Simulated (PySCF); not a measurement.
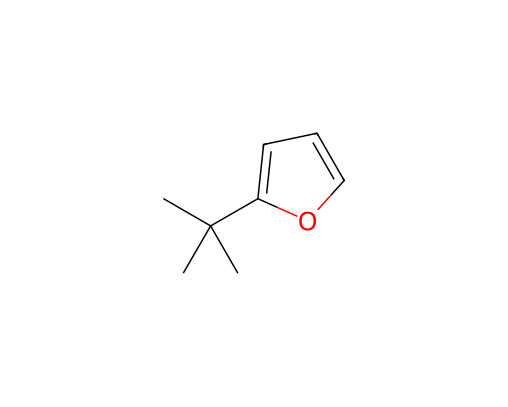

2D structure.

Question: Give its SMILES.

Answer: CC(C)(C)c1ccco1

Question: What is the molecular formula?

Answer: C8H12O.

The parts below concern this one geometry. Atoms keep their numbers from picture to picture. The computed structure is the end point of a PBE0-D3(BJ)/def2-SVP optimisation. No frequency run is at hand to confirm it as a minimum.

## Shape

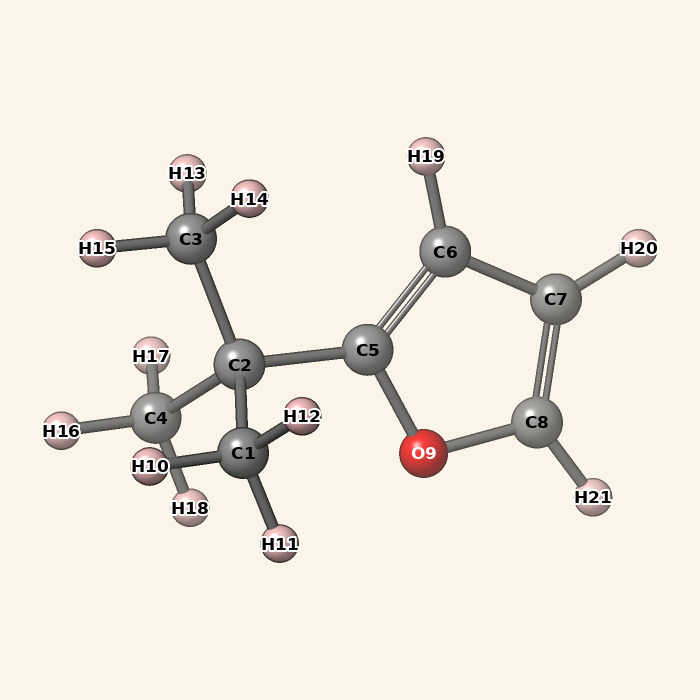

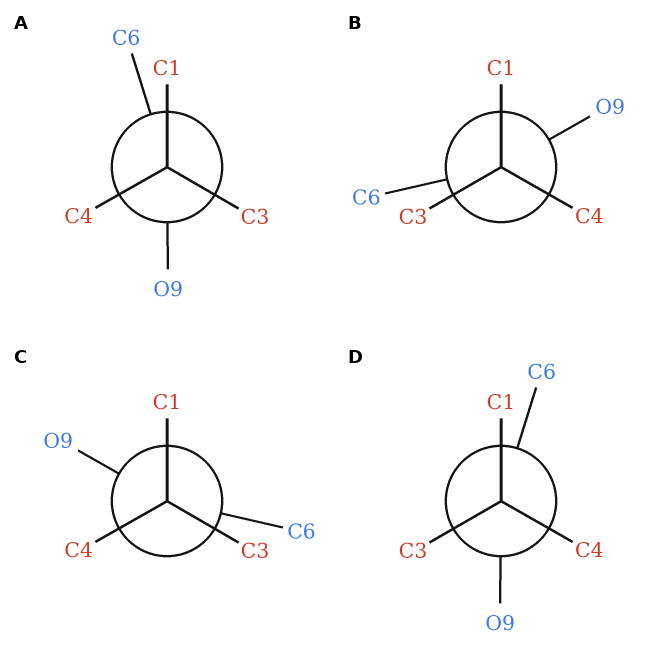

Atoms fade into the background with distance from the viewer. Bonds that would overlap in a projection are set slightly apart. No frequency run is at hand to confirm it as a minimum.

Question: Which Newman projection shows the view along C2–C5, with C2 in front?

Answer: B. The torsion angle C1–C2–C5–O9 is 60°, synclinal (gauche).

## Ring current

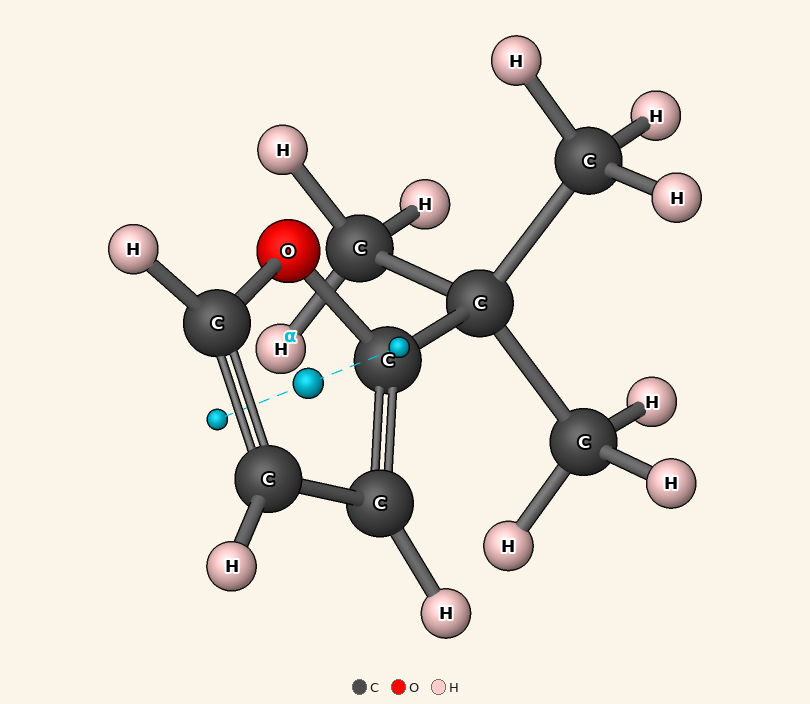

The small points mark where nucleus-independent chemical shifts (NICS) were computed: at the centre of each lettered ring and 1 Å above and below it. No frequency run is at hand to confirm it as a minimum. Method: GIAO PBE0/pcSseg-1 NMR shielding, non-relativistic, IEF-PCM dichloromethane (PySCF 2.14.0).

Give NICS(0), NICS(1) and the out-of-plane component NICS(1)zz for each ring (means of the two sides).

```
ring  members  NICS(0)  NICS(1)  NICS(1)zz
   α      C4O    −11.5    −10.1      −25.0
```

Values in ppm.

Question: What do the values say about the ring currents?

Answer: Ring α: diatropic, as in an aromatic ring. NICS is one index among several.

## Electronic properties

No frequency run is at hand to confirm it as a minimum. Properties computed with PBE0/pcSseg-1 in acetone (IEF-PCM) (PySCF 2.14.0).

Question: Estimate the HOMO–LUMO gap.

Answer: 6.81 eV.

Question: What is the HOMO energy (Kohn–Sham orbital)?

Answer: −6.42 eV.

Question: Estimate the dipole moment.

Answer: 0.69 D.

## Quadrupole coupling

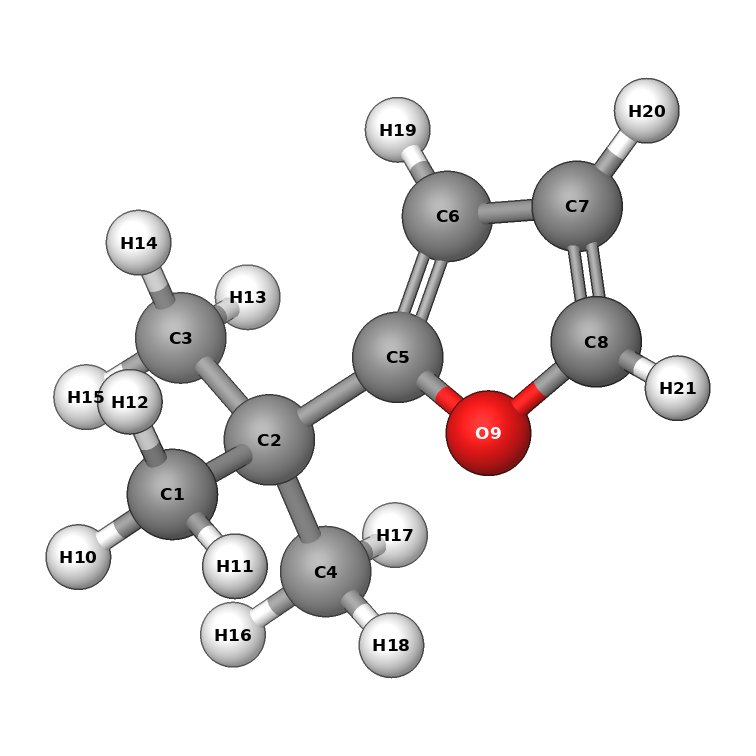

No frequency run is at hand to confirm it as a minimum. Electric field gradients from the ground-state density, PBE0/pcSseg-1 in acetone (IEF-PCM) (PySCF 2.14.0), non-relativistic apart from any core potentials.

Give the largest field-gradient component, the quadrupole coupling constant and the asymmetry for 17O at O9 (Q = −25.6 mb), 2H at H10 (Q = 2.86 mb), 2H at H11 (Q = 2.86 mb).

```
atom  V_zz (a.u.)  e²qQ/h (MHz)     η
  O9        1.432         −8.61  0.03
 H10        0.290         0.195  0.03
 H11        0.292         0.197  0.02
```

## NMR shielding

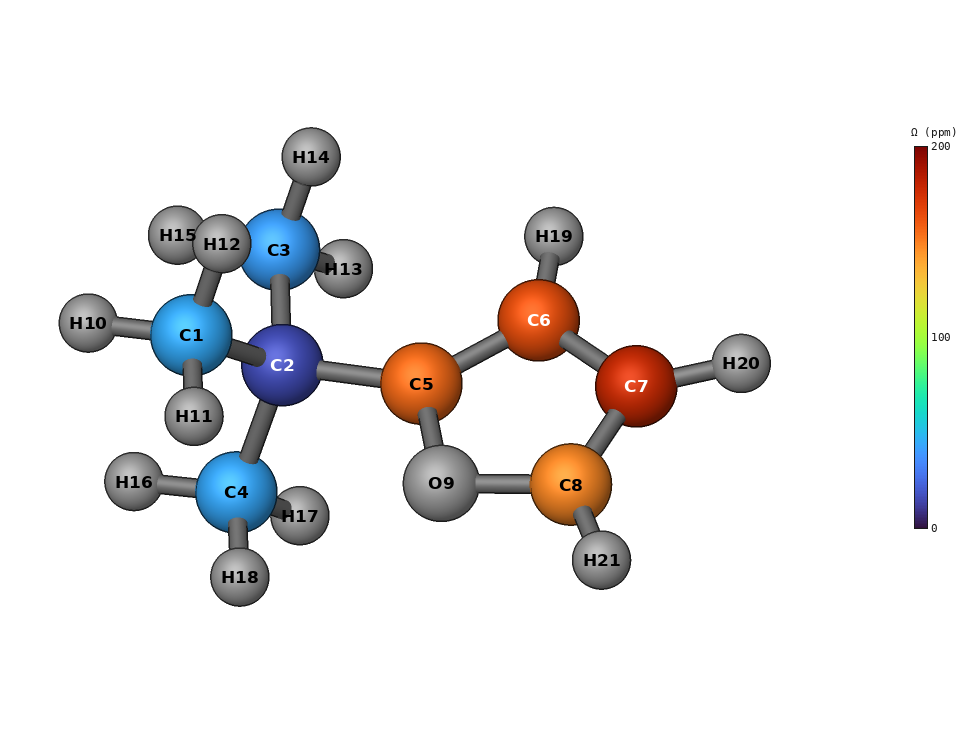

The C atoms are coloured by the span of their shielding tensor. No frequency run is at hand to confirm it as a minimum. Properties computed with GIAO PBE0/pcSseg-1 NMR shielding, non-relativistic, IEF-PCM acetone (PySCF 2.14.0). Principal shieldings σ11 ≤ σ22 ≤ σ33, span Ω = σ33 − σ11, skew κ = 3(σiso − σ22)/Ω.

Give the shielding tensors of the C atoms.

| atom | σ11 | σ22 | σ33 | σiso | Ω | κ |
| --- | --- | --- | --- | --- | --- | --- |
| C1, C4 | 138.4 | 139.6 | 183.0 | 153.7 | 44.6 | 0.95 |
| C2 | 141.7 | 152.5 | 158.8 | 151.0 | 17.1 | −0.27 |
| C3 | 142.1 | 143.3 | 184.0 | 156.5 | 41.9 | 0.94 |
| C5 | −63.9 | 18.7 | 91.1 | 15.3 | 155.0 | −0.07 |
| C6 | −1.8 | 70.5 | 161.3 | 76.7 | 163.1 | 0.11 |
| C7 | −18.4 | 65.9 | 158.5 | 68.7 | 176.9 | 0.05 |
| C8 | −41.0 | 51.6 | 106.2 | 38.9 | 147.3 | −0.26 |

Shieldings and span in ppm.

Wall times with 21 atoms in the input: PBE0/pcSseg-1 NMR shielding (2 runs), 61 to 76 s each; PBE0-D3(BJ)/def2-SVP geometry optimisation, 2.4 min. They ran on one thread (processor not recorded). This isn't a like-for-like benchmark.
